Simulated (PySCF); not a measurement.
Geometry relaxation, with input and output: C$_{3}$H$_{5}$FMg (charge +2)

The run: geometry relaxation of C$_{3}$H$_{5}$FMg, charge +2. Method and program: PBE0-D3(BJ)/def2-SVP geometry optimisation, gas phase (PySCF 2.14.0).

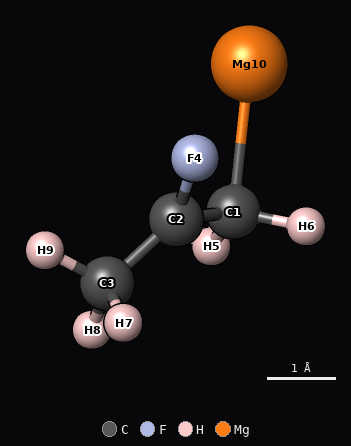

The starting structure (ball-and-stick view, seen at a tilt; atoms are numbered from 1 in the order of the input). Sticks mark near contacts.

**Input**
```
{"job": {"xc": "PBE0", "basis": "def2-SVP", "d3": "d3bj", "grid": 1, "kind": "geom"}, "charge": 2, "multiplicity": 1}
C      1.320492    -0.440997     0.479935
C      0.277169     0.089755    -0.338863
C     -1.120145    -0.097071    -0.242383
F      0.731693     0.909614    -1.285880
H      1.077751    -1.324104     1.100732
H      1.845259     0.346977     1.076717
H     -1.638861     0.877402    -0.072744
H     -1.440396    -0.816726     0.516579
H     -1.579431    -0.304428    -1.236876
Mg     2.870589    -0.578786    -1.068422
```

The first line tells a small driver script what to run in PySCF; the rest is the geometry in Å.

Launch command:
```bash
OMP_NUM_THREADS=1 python <driver script> task.json out
```

**The program's output**
```
step   0  E = -415.94675937  max force = 0.024683
step   1  E = -415.95379926  max force = 0.005706
step   2  E = -415.95654658  max force = 0.008040
step   3  E = -415.95990593  max force = 0.007594
step   4  E = -415.96079629  max force = 0.008919
step   5  E = -415.96114276  max force = 0.003934
step   6  E = -415.96127458  max force = 0.001224
step   7  E = -415.96129635  max force = 0.000560
step   8  E = -415.96131465  max force = 0.000210
step   9  E = -415.96132094  max force = 0.000199
optimisation converged
```

**Trajectory as extended XYZ (Å, eV, eV/Å), 10 frames, from step=0 to step=9**
```
10
Properties=species:S:1:pos:R:3:forces:R:3 step=0 energy=-11318.48783
C     1.3205   -0.4410    0.4799   -0.1439  -0.1793  -0.5975
C     0.2772    0.0898   -0.3389    1.2463   0.4184   0.7536
C    -1.1201   -0.0971   -0.2424   -1.2692  -0.1652  -0.7687
F     0.7317    0.9096   -1.2859   -0.4831  -0.1554   0.4003
H     1.0777   -1.3241    1.1007   -0.0813   0.3403  -0.0705
H     1.8453    0.3470    1.0767   -0.0023  -0.0131  -0.2744
H    -1.6389    0.8774   -0.0727    0.3370   0.1669   0.2374
H    -1.4404   -0.8167    0.5166    0.0852  -0.0550   0.0755
H    -1.5794   -0.3044   -1.2369    0.1492  -0.2211   0.0405
Mg    2.8706   -0.5788   -1.0684    0.1623  -0.1365   0.2037
10
Properties=species:S:1:pos:R:3:forces:R:3 step=1 energy=-11318.67940
C     1.3294   -0.4307    0.4158    0.2059  -0.1075  -0.2934
C     0.2625    0.1108   -0.3455    0.0008   0.2797  -0.1050
C    -1.1570   -0.1093   -0.2445   -0.1178  -0.0545  -0.1685
F     0.6329    0.9744   -1.2524   -0.1864   0.0716   0.2445
H     1.0670   -1.2901    1.0480    0.0188   0.1143   0.1211
H     1.8445    0.3786    0.9876   -0.0345  -0.0263  -0.0707
H    -1.6037    0.8809    0.0117    0.0664  -0.0175   0.1289
H    -1.4442   -0.8651    0.4928    0.0011  -0.0047   0.0487
H    -1.6110   -0.2969   -1.2367    0.0514  -0.0823  -0.0728
Mg    3.0238   -0.6914   -0.9486   -0.0058  -0.1729   0.1672
10
Properties=species:S:1:pos:R:3:forces:R:3 step=2 energy=-11318.75416
C     1.3252   -0.4094    0.3916    0.1650   0.1987  -0.3662
C     0.2631    0.1577   -0.3659    0.0273   0.3484   0.0211
C    -1.1448   -0.1257   -0.2559   -0.1675  -0.0313  -0.2486
F     0.5939    1.0912   -1.2126   -0.1095  -0.3420   0.4135
H     1.0239   -1.2186    1.0697    0.0447  -0.0116   0.0123
H     1.8617    0.4026    0.9348    0.0560   0.0143  -0.0654
H    -1.6160    0.8269    0.0837    0.0128  -0.0289   0.0535
H    -1.3827   -0.9354    0.4424   -0.0061   0.0051  -0.0114
H    -1.6033   -0.2780   -1.2542    0.0140  -0.0124   0.0225
Mg    3.0232   -0.8500   -0.9052   -0.0367  -0.1403   0.1687
10
Properties=species:S:1:pos:R:3:forces:R:3 step=3 energy=-11318.84557
C     1.3626   -0.3516    0.3516   -0.2568   0.3905   0.0532
C     0.2427    0.2217   -0.3263    0.0498   0.0660  -0.0616
C    -1.1560   -0.1517   -0.3062    0.0773  -0.3187   0.1664
F     0.4973    1.2671   -1.0189    0.1483   0.1856  -0.1566
H     1.0680   -1.0301    1.1618    0.0343  -0.2903  -0.0203
H     1.9796    0.4835    0.7488    0.0657  -0.0008  -0.0418
H    -1.6712    0.6863    0.2169   -0.0570  -0.0119  -0.0681
H    -1.3491   -1.0837    0.2379   -0.0455  -0.0074  -0.0516
H    -1.5794   -0.1616   -1.3322    0.0392   0.0704   0.1398
Mg    2.9496   -1.2186   -0.8050   -0.0552  -0.0832   0.0406
10
Properties=species:S:1:pos:R:3:forces:R:3 step=4 energy=-11318.86980
C     1.3508   -0.3114    0.3425   -0.0077   0.4587   0.1352
C     0.2452    0.2863   -0.3320   -0.0277  -0.3891   0.0735
C    -1.1339   -0.1662   -0.3105    0.0955   0.0785  -0.0123
F     0.4862    1.3500   -0.9962   -0.0174   0.0053  -0.0234
H     1.0414   -0.9841    1.1582    0.0213  -0.1159  -0.0732
H     2.0231    0.4951    0.7088    0.0218  -0.0423   0.0034
H    -1.6951    0.6128    0.2531   -0.0684   0.0100  -0.0442
H    -1.2782   -1.1340    0.1830    0.0342   0.0086  -0.0169
H    -1.5629   -0.1454   -1.3290   -0.0566   0.0629   0.0057
Mg    2.8676   -1.3418   -0.7498    0.0050  -0.0766  -0.0478
10
Properties=species:S:1:pos:R:3:forces:R:3 step=5 energy=-11318.87923
C     1.3547   -0.2974    0.3540   -0.0159   0.2023   0.1140
C     0.2443    0.2823   -0.3248    0.0140  -0.0949   0.0186
C    -1.1339   -0.1678   -0.3103    0.0400   0.0121  -0.0191
F     0.4806    1.3461   -0.9957   -0.0043  -0.0430   0.0228
H     1.0561   -0.9947    1.1548    0.0225  -0.0278  -0.0629
H     2.0359    0.5009    0.7202   -0.0289  -0.0187  -0.0123
H    -1.7079    0.6092    0.2442   -0.0032   0.0005  -0.0030
H    -1.2803   -1.1376    0.1774    0.0045  -0.0022  -0.0007
H    -1.5601   -0.1385   -1.3297   -0.0289   0.0221  -0.0174
Mg    2.8548   -1.3414   -0.7619    0.0002  -0.0504  -0.0399
10
Properties=species:S:1:pos:R:3:forces:R:3 step=6 energy=-11318.88281
C     1.3581   -0.2775    0.3648    0.0289  -0.0127   0.0630
C     0.2435    0.2862   -0.3143    0.0086   0.0235  -0.0431
C    -1.1303   -0.1743   -0.3148   -0.0223  -0.0168  -0.0399
F     0.4720    1.3552   -0.9797   -0.0004   0.0035   0.0018
H     1.0720   -0.9901    1.1557    0.0014   0.0074  -0.0003
H     2.0480    0.5153    0.7194   -0.0176   0.0092   0.0035
H    -1.7145    0.5891    0.2478    0.0128  -0.0008   0.0270
H    -1.2733   -1.1533    0.1551   -0.0071  -0.0014   0.0046
H    -1.5556   -0.1246   -1.3347    0.0053  -0.0051   0.0058
Mg    2.8244   -1.3646   -0.7710   -0.0096  -0.0068  -0.0222
10
Properties=species:S:1:pos:R:3:forces:R:3 step=7 energy=-11318.88340
C     1.3589   -0.2725    0.3689    0.0190  -0.0244   0.0259
C     0.2440    0.2871   -0.3136    0.0085   0.0233  -0.0251
C    -1.1287   -0.1774   -0.3175   -0.0167  -0.0068  -0.0288
F     0.4706    1.3577   -0.9771   -0.0020  -0.0023  -0.0001
H     1.0750   -0.9872    1.1584   -0.0050   0.0105   0.0075
H     2.0485    0.5210    0.7214   -0.0085   0.0060   0.0031
H    -1.7121    0.5815    0.2526    0.0099  -0.0036   0.0210
H    -1.2704   -1.1589    0.1477   -0.0027  -0.0027   0.0028
H    -1.5562   -0.1217   -1.3359    0.0052  -0.0035   0.0047
Mg    2.8146   -1.3684   -0.7766   -0.0076   0.0035  -0.0110
10
Properties=species:S:1:pos:R:3:forces:R:3 step=8 energy=-11318.88390
C     1.3595   -0.2669    0.3729    0.0008  -0.0108  -0.0073
C     0.2447    0.2884   -0.3144    0.0012   0.0005   0.0035
C    -1.1265   -0.1819   -0.3213   -0.0022   0.0031  -0.0064
F     0.4688    1.3600   -0.9766    0.0011  -0.0017  -0.0076
H     1.0757   -0.9800    1.1639   -0.0053   0.0060   0.0064
H     2.0478    0.5286    0.7229    0.0029  -0.0007   0.0009
H    -1.7066    0.5691    0.2632    0.0000  -0.0053   0.0074
H    -1.2640   -1.1676    0.1366    0.0012  -0.0028  -0.0018
H    -1.5587   -0.1173   -1.3367    0.0007   0.0034   0.0032
Mg    2.8034   -1.3711   -0.7824   -0.0004   0.0083   0.0017
10
Properties=species:S:1:pos:R:3:forces:R:3 step=9 energy=-11318.88407
C     1.3596   -0.2649    0.3736   -0.0071  -0.0004  -0.0102
C     0.2448    0.2883   -0.3156   -0.0023  -0.0047   0.0079
C    -1.1259   -0.1840   -0.3224    0.0045   0.0047   0.0012
F     0.4679    1.3594   -0.9790    0.0014  -0.0039  -0.0064
H     1.0752   -0.9756    1.1666   -0.0017   0.0011   0.0021
H     2.0470    0.5319    0.7223    0.0048  -0.0017  -0.0005
H    -1.7041    0.5622    0.2703   -0.0026  -0.0044   0.0026
H    -1.2607   -1.1723    0.1310    0.0018  -0.0024  -0.0029
H    -1.5615   -0.1140   -1.3357   -0.0015   0.0055   0.0017
Mg    2.8020   -1.3697   -0.7829    0.0027   0.0062   0.0044
```

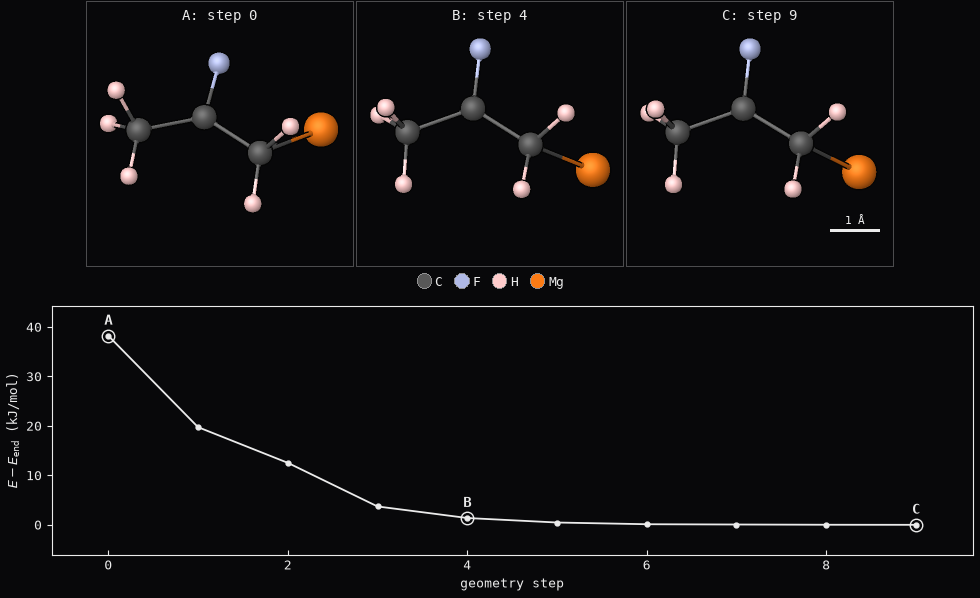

Frames of the relaxation (ball-and-stick view, seen at a tilt) above the curves, on which the letters mark them (steps are counted from 0).

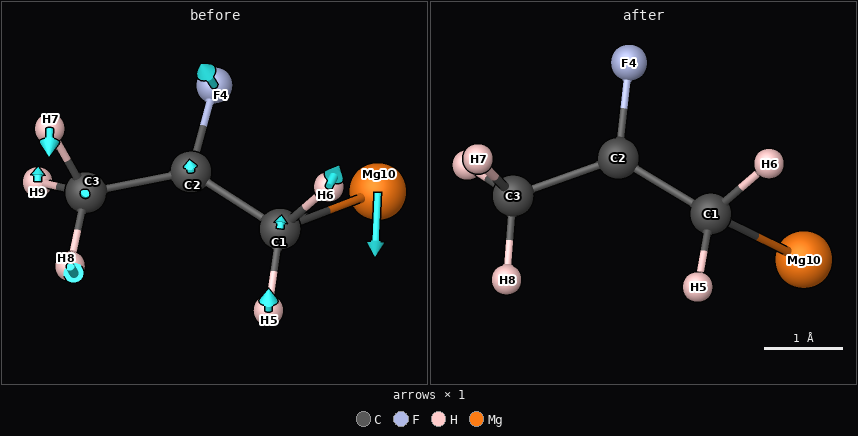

Before (left) and after (right) the relaxation, at one scale (ball-and-stick view, seen at a tilt). The teal arrows give the displacements, at true length. The atom that moves furthest after the best rigid fit is Mg10 (0.88 Å). By element the largest moves are Mg 0.88 Å, F 0.58 Å, H 0.54 Å, C 0.20 Å. Distances before and after: C2–F4 1.333 → 1.279 Å, C1–Mg10 2.195 → 2.154 Å, C2–C3 1.413 → 1.450 Å, C1–H6 1.119 → 1.109 Å. Among the angles that change: C2–C1–Mg10 97.7° → 117.7°, H5–C1–Mg10 120.0° → 103.2°, H7–C3–H9 96.1° → 103.9°. The energy falls by 38.2 kJ/mol in 9 geometry steps. The largest force component goes from 1.3 to 0.01 eV/Å. (Atoms are counted from 1 in the order of the input.)

**Results in brief**

- outcome: converged
- total energy: −415.961321 hartree
- point group: C1
- hardware: 1 CPU thread, shared host
- wall time: 29 s
- peak memory: 0.42 GiB

Hardware: one thread of Arm Neoverse V1. The machine was shared with other jobs.
